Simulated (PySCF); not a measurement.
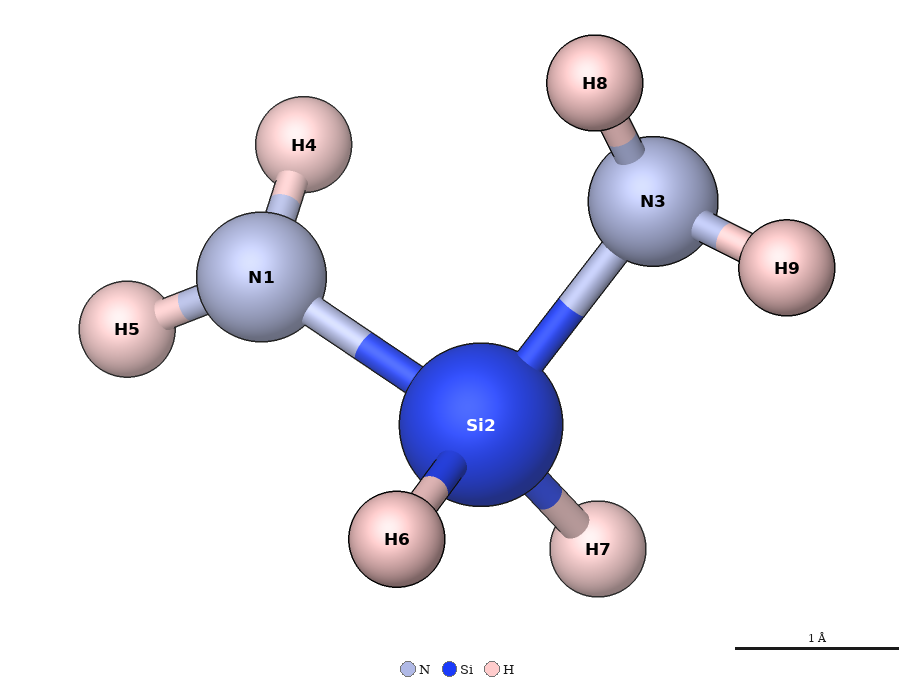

Numbered structure. Geometry: a distorted geometry made from a computed GFN2-xTB structure, not a minimum.

Give these bond angles: Si2–N1–H4, Si2–N1–H5, N1–Si2–N3, N1–Si2–H6, N1–Si2–H7, N3–Si2–H6, N3–Si2–H7, Si2–N3–H8, Si2–N3–H9.

```json
{"angle": "Si2–N1–H4", "degrees": "112.7"}
{"angle": "Si2–N1–H5", "degrees": "128.2"}
{"angle": "N1–Si2–N3", "degrees": "96.5"}
{"angle": "N1–Si2–H6", "degrees": "102.0"}
{"angle": "N1–Si2–H7", "degrees": "118.2"}
{"angle": "N3–Si2–H6", "degrees": "117.0"}
{"angle": "N3–Si2–H7", "degrees": "103.8"}
{"angle": "Si2–N3–H8", "degrees": "117.4"}
{"angle": "Si2–N3–H9", "degrees": "104.9"}
```

Cost: the PBE0/pcSseg-1 NMR shielding run behind this (9 atoms in its input) took 4.4 s on one thread (processor not recorded).
